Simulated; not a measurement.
# BFH4N2: molecular dynamics, part 2 of 2

Purpose: to follow the molecule's vibrations and see whether its bonds hold. The start is relaxed first. Runs: 150 steps of 0.25 fs under a Langevin thermostat at 1000 K; 150 steps of 0.5 fs at constant energy, with velocities drawn for 200 K. SMILES of the start: NB(N)F.

RKS CAM-B3LYP/6-31G*. Earlier steps stand in the parts before.

## Step 9: What the atoms did

The trajectory, every 11 steps (energies from step 0):

| time (fs) | T (K) | potential energy change (meV/atom) | total energy change (meV/atom) |
| --- | --- | --- | --- |
| 0.0 | 200 | 0.0 | 0.00 |
| 5.5 | 572 | -36.4 | -0.34 |
| 11.0 | 691 | -48.0 | -0.39 |
| 16.5 | 428 | -22.3 | -0.21 |
| 22.0 | 361 | -15.5 | 0.02 |
| 27.5 | 607 | -39.5 | -0.06 |
| 33.0 | 502 | -29.7 | -0.34 |
| 38.5 | 365 | -16.4 | -0.40 |
| 44.0 | 518 | -31.0 | -0.24 |
| 49.5 | 581 | -37.0 | -0.05 |
| 55.0 | 281 | -7.9 | 0.03 |
| 60.5 | 533 | -32.7 | -0.35 |
| 66.0 | 782 | -56.9 | -0.47 |
| 71.5 | 454 | -24.8 | -0.17 |
| 75.0 | 439 | -23.5 | -0.34 |

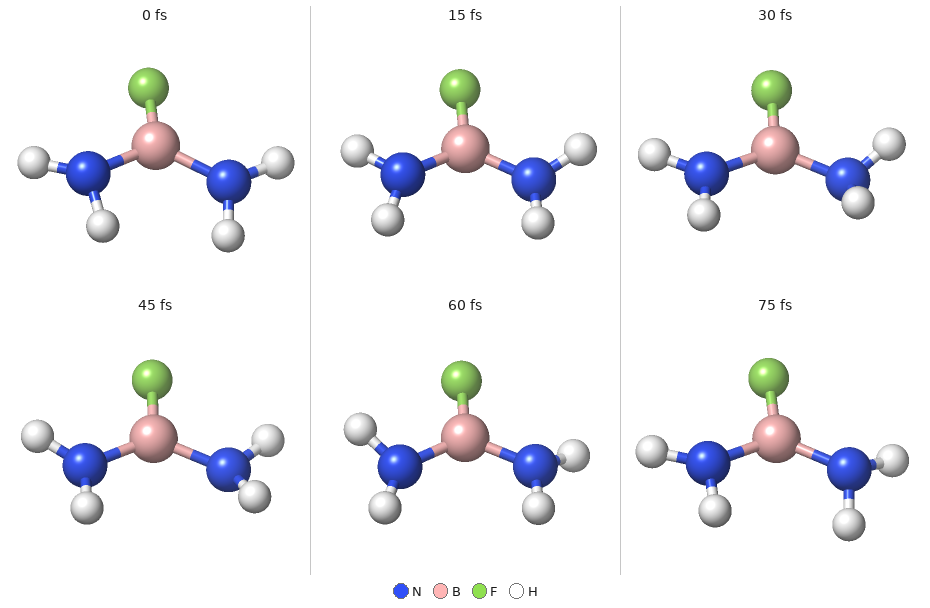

The system at six times, viewed from a chosen angle. Sticks join atoms within a bonding distance in each frame.

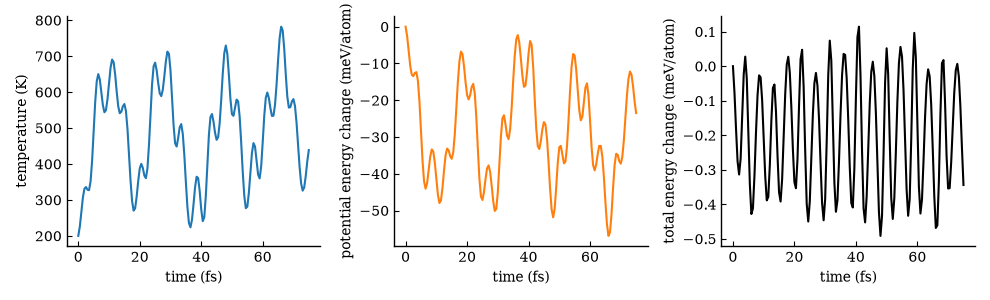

Time series of the run, each on its own scale.

## Step 10: Frames from the trajectory

Positions (Å) and forces (eV/Å):

```xyz
8
time_fs=9.5 T=580 dE=-0.2958
N    -0.476    1.091   -0.296   -0.747    1.471    1.884
B    -0.111   -0.290   -0.394   -0.442    1.380    0.069
N     0.613   -0.890    0.647    1.549   -1.385    1.815
F    -0.472   -0.927   -1.523    0.420   -0.253    0.166
H    -1.125    1.532   -0.940    0.148   -0.443   -0.081
H    -0.544    1.623    0.633    0.506   -1.390   -1.926
H     0.819   -0.497    1.593   -0.548   -0.021   -1.613
H     1.185   -1.745    0.554   -0.887    0.641   -0.315
8
time_fs=19.0 T=310 dE=-0.0860
N    -0.466    1.073   -0.269   -1.605    2.858   -0.138
B    -0.150   -0.250   -0.361    0.970   -1.316   -0.157
N     0.574   -0.913    0.605    1.225   -0.497    1.672
F    -0.438   -0.926   -1.491   -0.355    0.141   -0.321
H    -1.080    1.218   -1.065   -0.143    1.152    0.350
H    -0.480    1.809    0.486    0.042   -1.629   -1.377
H     0.899   -0.295    1.371    0.139   -1.255   -0.727
H     1.165   -1.696    0.306   -0.272    0.547    0.698
8
time_fs=28.0 T=644 dE=-0.3458
N    -0.532    1.116   -0.313    0.125    1.208    1.265
B    -0.142   -0.255   -0.350   -0.089    0.959   -0.766
N     0.575   -0.970    0.626    2.514    0.283    1.486
F    -0.418   -0.922   -1.473   -0.482   -0.319   -0.574
H    -1.107    1.543   -1.046    0.440   -0.460    0.470
H    -0.322    1.793    0.473   -0.415   -1.407   -1.404
H     1.201   -0.389    1.240   -1.191   -0.801   -0.609
H     1.169   -1.746    0.285   -0.903    0.537    0.132
8
time_fs=37.5 T=289 dE=-0.0699
N    -0.598    1.149   -0.347    1.760    0.073    2.681
B    -0.126   -0.214   -0.374    0.336   -0.288    0.386
N     0.621   -1.007    0.678   -0.290    1.447   -1.550
F    -0.415   -0.929   -1.476   -0.130   -0.172    0.003
H    -1.070    1.776   -0.997    0.302   -0.858    0.018
H    -0.209    1.660    0.491   -0.958   -0.466   -1.431
H     1.338   -0.566    1.294   -0.961   -0.654   -0.829
H     0.938   -1.892    0.239   -0.060    0.918    0.722
8
time_fs=47.0 T=651 dE=-0.3518
N    -0.591    1.125   -0.297    0.630    0.878    0.639
B    -0.089   -0.195   -0.376    0.019   -1.105    0.244
N     0.609   -0.959    0.630    0.697   -0.708   -0.053
F    -0.420   -0.941   -1.478    0.048    0.635    0.464
H    -0.965    1.550   -1.151    0.256   -0.080    0.730
H    -0.330    1.781    0.479   -0.521   -0.980   -1.402
H     1.302   -0.714    1.352   -0.944    0.368   -0.696
H     0.742   -1.956    0.385   -0.185    0.991    0.074
8
time_fs=56.0 T=378 dE=-0.1394
N    -0.554    1.081   -0.251   -0.714    2.250   -1.494
B    -0.070   -0.227   -0.373   -1.452    0.913   -0.744
N     0.597   -0.918    0.564    2.251   -2.109    3.009
F    -0.423   -0.931   -1.466   -0.229    0.171   -0.602
H    -0.857    1.384   -1.187   -0.051    0.138    0.701
H    -0.530    1.907    0.378    0.402   -1.622   -0.392
H     1.058   -0.501    1.388   -0.607   -0.690   -0.774
H     0.586   -1.945    0.492    0.401    0.949    0.296
8
time_fs=65.5 T=750 dE=-0.4294
N    -0.540    1.083   -0.289   -0.459    1.446   -0.071
B    -0.119   -0.239   -0.386    0.624   -1.077    0.656
N     0.662   -0.931    0.590   -0.251    0.218    1.249
F    -0.436   -0.913   -1.480   -0.311   -0.464   -1.117
H    -0.943    1.516   -1.136    0.329   -0.169    1.102
H    -0.446    1.671    0.549   -0.102   -0.353   -0.960
H     0.704   -0.440    1.492    0.241   -0.562   -0.462
H     0.640   -1.953    0.725   -0.070    0.961   -0.397
8
time_fs=75.0 T=439 dE=-0.1879
N    -0.531    1.105   -0.326    0.235   -0.170    1.435
B    -0.144   -0.294   -0.372    0.151    1.234   -0.843
N     0.711   -0.909    0.662   -1.517   -0.312   -0.496
F    -0.460   -0.914   -1.534    0.333   -0.443    0.720
H    -1.086    1.769   -0.891    0.544   -1.428    0.107
H    -0.337    1.525    0.581   -0.013    0.194   -0.294
H     0.556   -0.560    1.609    0.234    0.021   -0.335
H     0.715   -1.943    0.707    0.033    0.904   -0.294
```

On run 2: The temperature starts at 200 K and averages 491 K in the second half, where it ranges from 241 to 782 K; the start was no minimum (force components up to 2.7 eV/Å), and the potential energy that it sheds (28 meV/atom) turns into motion, which in so few atoms is no thermal temperature. The total energy strays from its start by at most 0.49 meV/atom, 1.0 % of the mean kinetic energy, so a step of 0.5 fs is short enough over this time. The bonds all hold.

## Step 11: Outcome

This closing draws on all 2 parts.

| quantity | value |
| --- | --- |
| relaxation of the start | 5 moves, 0.929 eV lower |
| run 1: length | 150 steps of 0.25 fs |
| run 1: temperature, first and last step | 875 and 1473 K |
| run 1: temperature, second half | mean 1038 K, from 531 to 1533 K |
| run 1: potential energy, second half | +63 meV/atom from this run's first step |
| run 1: bonds formed or broken | 0 |
| run 2: length | 150 steps of 0.5 fs |
| run 2: temperature, first and last step | 200 and 439 K |
| run 2: temperature, second half | mean 491 K, from 241 to 782 K |
| run 2: potential energy, second half | -28 meV/atom from this run's first step |
| run 2: largest change of the total energy | 0.49 meV/atom |
| run 2: bonds formed or broken | 0 |

In words: Mean temperatures of the second halves: 1038 K, 491 K. No bond formed or broke in any run. Averages from a run of 75 fs with 8 atoms are rough. The nuclei move classically, without zero-point motion, which matters most for hydrogen.

Wall-clock times with 8 atoms in the input: CAM-B3LYP/6-31G* relaxation, 12 s; CAM-B3LYP/6-31G* dynamics (2 runs), 4.3 to 4.4 min each. They ran on one thread of Arm Neoverse V1. Launch command: `dft run input.yaml --threads 1 --pin off --max-ram 2048MiB --backend cpu --events-out ev --progress --plain --runs-dir out`. The times give a sense of scale, and aren't a controlled comparison. The hosts were shared, so the times are rough. The program was a development build.
